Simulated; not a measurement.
## Electronic structure of C3H6ClNSi (SMILES C[Si](C)(Cl)C#N) in real space

```xyz
12

C    -1.2081   -0.5785    0.9960
Si   -0.1870    0.0054   -0.4311
C     1.6302   -0.2938   -0.2624
Cl   -0.8753   -0.8323   -2.1733
C    -0.4496    1.8356   -0.6094
N    -0.5970    2.9756   -0.6835
H    -1.1016   -1.6587    1.1203
H    -2.2634   -0.3513    0.8356
H    -0.8848   -0.0885    1.9180
H     2.1685    0.0934   -1.1293
H     1.8312   -1.3644   -0.1799
H     2.0138    0.2023    0.6330
```

Geometry: PBE0-D4/def2-TZVP.

Theory: RKS PBE0-D4/def2-TZVPP.

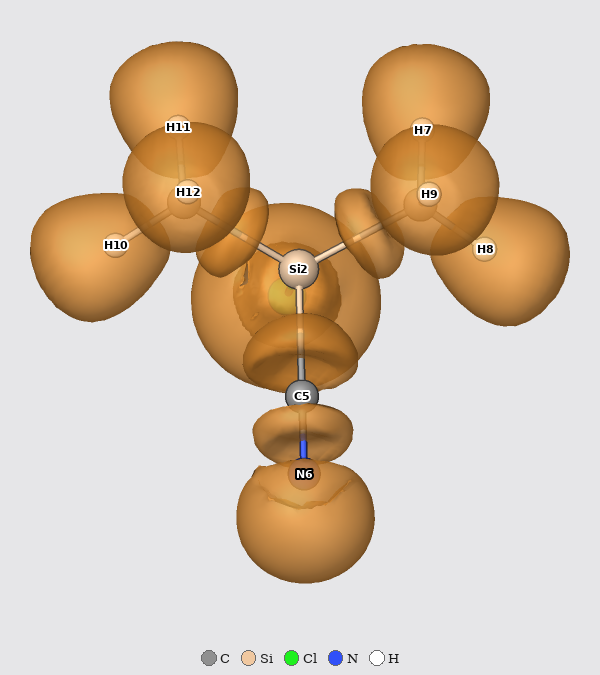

Figure 1. Isosurface of the electron localisation function at 0.8 (orange), seen at a tilt. Only the valence region is drawn (cores and ρ < 0.01 e/Å³ removed).

> Identify the bonds, lone pairs and shells in this picture.

At this value the surface marks out one region between bonded C–N atoms (shared pairs), three regions between bonded C–Si atoms (shared pairs), six regions around hydrogen nuclei, one region on Cl in which the atom's valence shell and bonds are merged and one lobe on N, pointing away from the bonds (lone pairs). Along the contacts the grid gives the following. C–N (1.15 Å): the ELF peaks at about 0.90 between the atoms: a multiple bond. C–Si (1.85 Å): the ELF peaks at about 0.95 between the atoms, as expected for a shared electron pair.

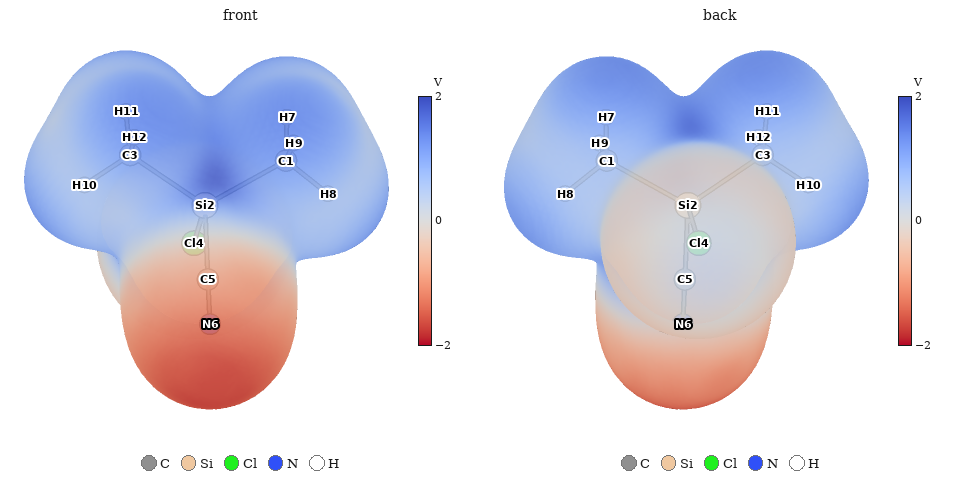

Figure 2. The molecular electrostatic potential painted on the density surface at 0.002 e/bohr³, seen from the front and from behind; the colour scale runs from red (negative) to blue (positive).

> Where is the surface potential most negative and most positive?

The most negative region (about −1.7 V) lies over N6, the most positive (about +1.6 V) over Si2. Cl4 shows a σ-hole: about +0.2 V at the tip opposite its bond, against about −0.2 V on its flanks. N6 is a likely acceptor of a hydrogen bond.

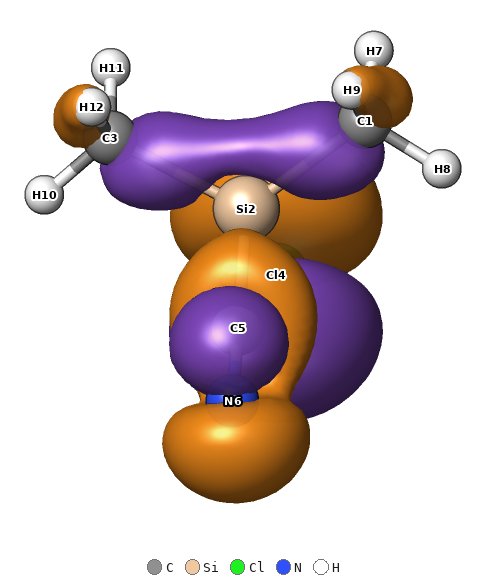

Figure 3. The HOMO−1 at ±0.08 Å⁻³ᐟ² (orange and purple are the two phases), seen at a tilt.

> What is the character of this orbital?

By Hirshfeld shares it lies mainly on Cl4 (about 65 %), N6 (about 10 %) and C5 (about 10 %); largely a lone pair of Cl4. Its energy is −9.40 eV.

Cost: the PBE0-D4/def2-TZVPP single point behind this (12 atoms in its input) took 3.7 s of wall time on 4 threads of Arm Neoverse V2. The command was `dft run in.yaml --threads 4 --pin off --events-out ev --progress --plain --max-ram 10444MiB`. The host was shared, and the program was a development build.
